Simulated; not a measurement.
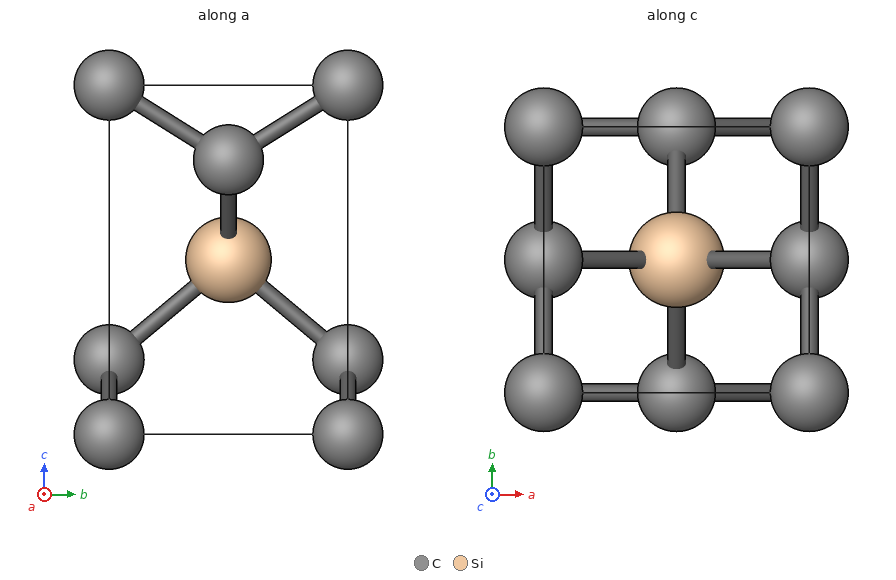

View along the a axis and along the c axis, drawn as a ball-and-stick model. Atoms at the boundary of the conventional unit cell (the box) are drawn once for each face, edge or corner they touch.

SiC3, space group P-4m2 (No. 115), a = 2.80 Å, b = 2.80 Å, c = 4.09 Å, α = 90.00°, β = 90.00°, γ = 90.00°.

Run with an electronic-structure code, difference of finished runs, DFT, PBE, plane waves, PAW and these settings: cutoff 420 eV.

> What does the calculation say: metal or gapped?

A semiconductor at this level, with a gap of 1.41 eV.

Its origin is a structure type filled with these elements by a generator (whether the compound takes this form wasn't checked). Earlier steps of the study may have refined or changed the cell and positions. A calculation with the program used it as input.
